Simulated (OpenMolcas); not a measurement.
# Ir⁵⁺ with 6 ligands (chloride): CASSCF and CASPT2 levels and susceptibility

Aim: the ligand-field states of Ir⁵⁺ in this surrounding, its lowest levels with spin-orbit coupling and its magnetic susceptibility.

Method: state-averaged CASSCF and CASPT2, spin-orbit coupling by RASSI with atomic mean-field integrals. Code: OpenMolcas 26.06.

**1. The atom as given**

| Quantity | Value |
| --- | --- |
| Species | Ir⁵⁺ (iridium, Z = 77, 72 electrons) |
| Basis | ANO-RCC-VDZP [7s6p4d2f], 167 functions with the ligands |
| Scalar Hamiltonian | DKH2, point nucleus |
| Inactive shells | 1s 2s 2p 3s 3p 3d 4s 4p 4d 4f 5s 5p of the metal, and all ligand shells |
| Active space | 4 electrons in 5 orbitals (5d) |
| Some configurations of this space | 5d⁴ |
| Orbitals | optimised for each spin and parity, averaged over all roots |

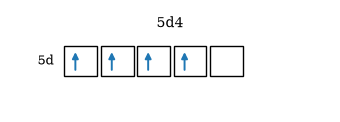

Occupation of the outer shells (arrows by Hund's rule).

Ir⁵⁺ is taken with 6 ligands (chloride) in octahedron coordination (Oh) at 2.33 Å. A charge of +0.167 e stands 2.8 Å behind each ligand. Ligand basis ANO-RCC-VDZP. The distances are assumed, not relaxed.

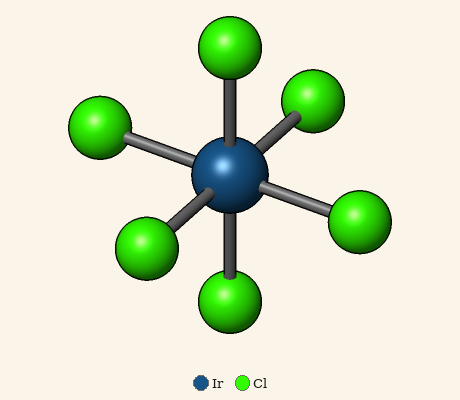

The cluster treated with basis functions (iridium blue, chlorine green); what lies farther out is not drawn.

```xyz
7

Ir    0.0000    0.0000    0.0000
Cl    2.3300    0.0000    0.0000
Cl    0.0000    2.3300    0.0000
Cl   -2.3300    0.0000    0.0000
Cl    0.0000   -2.3300    0.0000
Cl    0.0000    0.0000    2.3300
Cl    0.0000    0.0000   -2.3300
```

Each step is its own input file, run in one work folder so that later steps find the files of earlier ones. Labels, J, g values, rates, χT and fits are worked out afterwards by a script from the matrices that RASSI stores. The input lists half of the charges; inversion (Group=XYZ) makes the rest.

**2. GATEWAY and SEWARD: basis and integrals**

a.inp reads:

```
&GATEWAY
Coord
7

Ir 0.0 0.0 0.0
Cl 2.330000 0.000000 0.000000
Cl 0.000000 2.330000 0.000000
Cl -2.330000 0.000000 0.000000
Cl 0.000000 -2.330000 0.000000
Cl 0.000000 0.000000 2.330000
Cl 0.000000 0.000000 -2.330000
Basis=Ir.ANO-RCC-VDZP,Cl.ANO-RCC-VDZP
Group=XYZ
NoMove
AngMom=0.0 0.0 0.0
AMFI
RICD
XField
3 Angstrom 0
5.130000 0.000000 0.000000 0.166667
0.000000 5.130000 0.000000 0.166667
0.000000 0.000000 5.130000 0.166667
&SEWARD
```

Launch:

```
$ OMP_NUM_THREADS=1 MOLCAS_MEM=2457 MOLCAS_PROJECT=a pymolcas a.inp > a.log
```

The program printed:

```text
Basis set label: IR.ANO-RCC...7S6P4D2F.

      Electronic valence basis set:
      ------------------
      Associated Effective Charge  77.000000 au
      Associated Actual Charge     77.000000 au
      Nuclear Model: Point charge

      Shell  nPrim  nBasis  Cartesian Spherical Contaminant
         s      24       7        X
         p      21       6        X
         d      15       4                 X
         f      11       2                 X
                  Relativistic Douglas-Kroll-Hess integrals:
                    - DKH order of Hamiltonian: 2
                    - DKH order of Properties : 0
                  Atomic mean-field integrals
```

**3. CASSCF: quintets of even parity, 5 roots**

a.inp reads:

```
&RASSCF
FileOrb=start.orb
Symmetry=1
Spin=5
nActEl=4 0 0
Inactive=42 46
Ras2=5 0
CIRoot=5 5 1
SDav=5
CIMx=300
Iter=150 100
PrWF=0.3
OrbListing=Nothing
MaxOrb=0
LevShft=1.0
>>> COPY $Project.JobIph JOB001
```

Launch:

```
$ OMP_NUM_THREADS=1 MOLCAS_MEM=2457 MOLCAS_PROJECT=a pymolcas a.inp > a.log
```

start.orb holds start orbitals that the driver prepared beforehand, or those of the step before.

The program printed, cut to the lines that bear on the results:

```text
[...]
      Number of active orbitals                  5
[...]
      Spin quantum number                      2.0
[...]
      Active orbitals                            5   0
[...]
      Number of CSFs                             5
      Number of root(s) required                 5
[...]
      Convergence after 20 iterations
[...]
      Natural orbitals and occupation numbers for root  1
      sym 1:   1.000000   1.000000   0.000000   1.000000   1.000000
      Natural orbitals and occupation numbers for root  2
      sym 1:   1.000000   1.000000   0.000000   1.000000   1.000000
      Natural orbitals and occupation numbers for root  3
      sym 1:   1.000000  -0.000000   1.000000   1.000000   1.000000
::    RASSCF root number  1 Total energy: -20576.40980272
::    RASSCF root number  2 Total energy: -20576.40980272
::    RASSCF root number  3 Total energy: -20576.26226321
::    RASSCF root number  4 Total energy: -20576.26226321
::    RASSCF root number  5 Total energy: -20576.26226321
```

**4. CASSCF: triplets of even parity, 45 roots**

a.inp reads:

```
&RASSCF
FileOrb=start.orb
Symmetry=1
Spin=3
nActEl=4 0 0
Inactive=42 46
Ras2=5 0
CIRoot=45 45 1
SDav=45
CIMx=300
Iter=150 100
PrWF=0.3
OrbListing=Nothing
MaxOrb=0
LevShft=1.0
>>> COPY $Project.JobIph JOB002
```

Launch:

```
$ OMP_NUM_THREADS=1 MOLCAS_MEM=2457 MOLCAS_PROJECT=a pymolcas a.inp > a.log
```

The program printed, cut to the lines that bear on the results:

```text
[...]
      Number of active orbitals                  5
[...]
      Spin quantum number                      1.0
[...]
      Active orbitals                            5   0
[...]
      Number of CSFs                            45
      Number of root(s) required                45
[...]
      Convergence after 14 iterations
[...]
      Natural orbitals and occupation numbers for root  1
      sym 1:   1.000077   0.999934   0.002573   1.993627   0.003789
      Natural orbitals and occupation numbers for root  2
      sym 1:   1.000078   1.993624   0.003791   0.999933   0.002575
      Natural orbitals and occupation numbers for root  3
      sym 1:   1.993560   1.000005   0.002617   0.999996   0.003823
::    RASSCF root number  1 Total energy: -20576.48927697
::    RASSCF root number  2 Total energy: -20576.48927697
::    RASSCF root number  3 Total energy: -20576.48927697
[...]
::    RASSCF root number 27 Total energy: -20576.21969756
::    RASSCF root number 28 Total energy: -20576.20644915
::    RASSCF root number 29 Total energy: -20576.20644915
::    RASSCF root number 30 Total energy: -20576.20644915
```

**5. CASSCF: singlets of even parity, 50 roots**

a.inp reads:

```
&RASSCF
FileOrb=start.orb
Symmetry=1
Spin=1
nActEl=4 0 0
Inactive=42 46
Ras2=5 0
CIRoot=50 50 1
SDav=50
CIMx=300
Iter=150 100
PrWF=0.3
OrbListing=Nothing
MaxOrb=0
LevShft=1.0
>>> COPY $Project.JobIph JOB003
```

Launch:

```
$ OMP_NUM_THREADS=1 MOLCAS_MEM=2457 MOLCAS_PROJECT=a pymolcas a.inp > a.log
```

The program printed, cut to the lines that bear on the results:

```text
[...]
      Number of active orbitals                  5
[...]
      Spin quantum number                      0.0
[...]
      Active orbitals                            5   0
[...]
      Number of CSFs                            50
      Number of root(s) required                50
[...]
      Convergence after 15 iterations
[...]
      Natural orbitals and occupation numbers for root  1
      sym 1:   0.868162   1.964208   0.012764   1.152199   0.002667
      Natural orbitals and occupation numbers for root  2
      sym 1:   1.969202   1.130937   0.002578   0.884368   0.012915
      Natural orbitals and occupation numbers for root  3
      sym 1:   1.157558   0.864190   0.002663   1.962958   0.012632
::    RASSCF root number  1 Total energy: -20576.46208334
::    RASSCF root number  2 Total energy: -20576.46208334
::    RASSCF root number  3 Total energy: -20576.46208334
[...]
::    RASSCF root number 27 Total energy: -20576.19682608
::    RASSCF root number 28 Total energy: -20576.19375411
::    RASSCF root number 29 Total energy: -20576.18391013
::    RASSCF root number 30 Total energy: -20576.18391013
```

**6. RASSI: spin-orbit coupling between the states**

a.inp reads:

```
&RASSI
NrOfJobIphs=3 5 45 50
1 2 3 4 5
1 2 3 4 5 6 7 8 9 10 11 12 13 14 15 16 17 18 19 20 21 22 23 24 25 26 27
28 29 30 31 32 33 34 35 36 37 38 39 40 41 42 43 44 45
1 2 3 4 5 6 7 8 9 10 11 12 13 14 15 16 17 18 19 20 21 22 23 24 25 26 27
28 29 30 31 32 33 34 35 36 37 38 39 40 41 42 43 44 45 46 47 48 49 50
IphNames
JOB001
JOB002
JOB003
EJob
SpinOrbit
DIPRint=1.0
SOCoupling=1000.0
Subsets=2
Property=9
'ANGMOM' 1 'ANGMOM' 2 'ANGMOM' 3 'MLTPL  1' 1 'MLTPL  1' 2 'MLTPL  1' 3
'AMFI' 1 'AMFI' 2 'AMFI' 3
SOProperty=3
'ANGMOM' 1 'ANGMOM' 2 'ANGMOM' 3
```

The program printed, cut to the lines that bear on the results:

```text
[...]
Eigenvalues of complex Hamiltonian:
   -----------------------------------
  (Shifted by EMIN (a.u.) =     -20576.4892769744)
 SO State       Relative EMIN(au)   Rel lowest level(eV)    D:o, cm**(-1)
     1            -0.0303018367        0.0000000000              0.0000
     2            -0.0143463131        0.4341719163           3501.8327
     3            -0.0143463125        0.4341719322           3501.8328
     4            -0.0143463125        0.4341719323           3501.8328
     5            -0.0032503330        0.7361089150           5937.1188
     6            -0.0032503323        0.7361089334           5937.1189
     7            -0.0032503324        0.7361089321           5937.1189
     8            -0.0020336910        0.7692154314           6204.1409
     9            -0.0020336901        0.7692154563           6204.1411
    10             0.0272690974        1.5665849243          12635.3595
    11             0.0272690973        1.5665849223          12635.3595
[...]
```

Time for these steps: 74 s (1 thread of Arm Neoverse V2, shared host).

Spin-free states:

| state | degeneracy | E (cm-1) |
| --- | --- | --- |
| triplet | 3 | 0 |
| singlet | 3 | 5968 |
| 1E | 2 | 7652 |
| singlet | 1 | 14942 |
| 5E | 2 | 17443 |
| 3E | 2 | 27547 |
| triplet | 3 | 29224 |
| 3T2 | 3 | 29569 |
| triplet | 1 | 30194 |
| triplet | 1 | 30938 |
| 3E | 2 | 31276 |
| 1T1 | 3 | 33599 |
| singlet | 1 | 33599 |
| singlet | 3 | 34499 |
| 1E | 2 | 35302 |
| singlet | 1 | 38515 |
| 3T1 | 3 | 40428 |
| triplet | 3 | 40432 |
| 1T2 | 3 | 44875 |
| singlet | 3 | 45700 |
| 5T2 | 3 | 49824 |
| triplet | 3 | 58804 |
| triplet | 3 | 59166 |
| triplet | 3 | 62074 |

With spin-orbit coupling:

```json
{"E (cm-1)": "0.0", "Degeneracy": "1", "Label": "", "2S+1": "3"}
{"E (cm-1)": "3502", "Degeneracy": "3", "Label": "", "2S+1": "3"}
{"E (cm-1)": "5937", "Degeneracy": "3", "Label": "", "2S+1": "3"}
{"E (cm-1)": "6204", "Degeneracy": "2", "Label": "E", "2S+1": "3"}
{"E (cm-1)": "12635", "Degeneracy": "3", "Label": "", "2S+1": "1"}
{"E (cm-1)": "13949", "Degeneracy": "2", "Label": "E", "2S+1": "1"}
{"E (cm-1)": "21746", "Degeneracy": "1", "Label": "", "2S+1": "1"}
{"E (cm-1)": "23073", "Degeneracy": "1", "Label": "", "2S+1": "5"}
{"E (cm-1)": "23139", "Degeneracy": "3", "Label": "T2", "2S+1": "5"}
{"E (cm-1)": "23227", "Degeneracy": "2", "Label": "E", "2S+1": "5"}
{"E (cm-1)": "23260", "Degeneracy": "3", "Label": "", "2S+1": "5"}
{"E (cm-1)": "23374", "Degeneracy": "1", "Label": "", "2S+1": "5"}
{"E (cm-1)": "31375", "Degeneracy": "3", "Label": "", "2S+1": "3"}
{"E (cm-1)": "33032", "Degeneracy": "3", "Label": "", "2S+1": "3"}
{"E (cm-1)": "33108", "Degeneracy": "1", "Label": "", "2S+1": "3"}
{"E (cm-1)": "33487", "Degeneracy": "3", "Label": "", "2S+1": "3"}
{"E (cm-1)": "34250", "Degeneracy": "2", "Label": "E", "2S+1": "3"}
{"E (cm-1)": "34969", "Degeneracy": "3", "Label": "", "2S+1": "3"}
{"E (cm-1)": "35303", "Degeneracy": "3", "Label": "", "2S+1": "3"}
{"E (cm-1)": "35973", "Degeneracy": "3", "Label": "", "2S+1": "3"}
{"E (cm-1)": "36489", "Degeneracy": "3", "Label": "", "2S+1": "3"}
{"E (cm-1)": "36640", "Degeneracy": "2", "Label": "E", "2S+1": "3"}
{"E (cm-1)": "36667", "Degeneracy": "3", "Label": "", "2S+1": "3"}
{"E (cm-1)": "37491", "Degeneracy": "3", "Label": "", "2S+1": "3"}
```

The table of states holds 24 of 43 computed; the rest, higher up, is left out.

Powder χT (cm³ K/mol): 0.00 at 2 K, 0.00 at 5 K, 0.01 at 10 K, 0.01 at 20 K, 0.03 at 50 K, 0.07 at 100 K, 0.10 at 150 K, 0.14 at 200 K, 0.17 at 250 K, 0.21 at 300 K.

The orbitals of the open shell are 53 to 70 % metal; the Mulliken charge of the metal is +0.51 e.

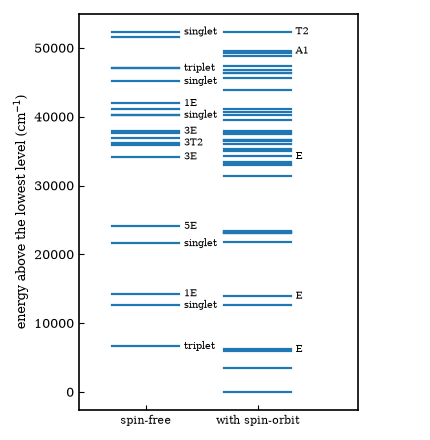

The states in the field without (left) and with (right) spin-orbit coupling.

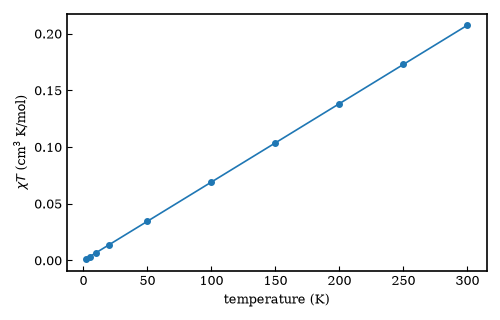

χT against temperature.

(Part 1 of 3 ends here.)
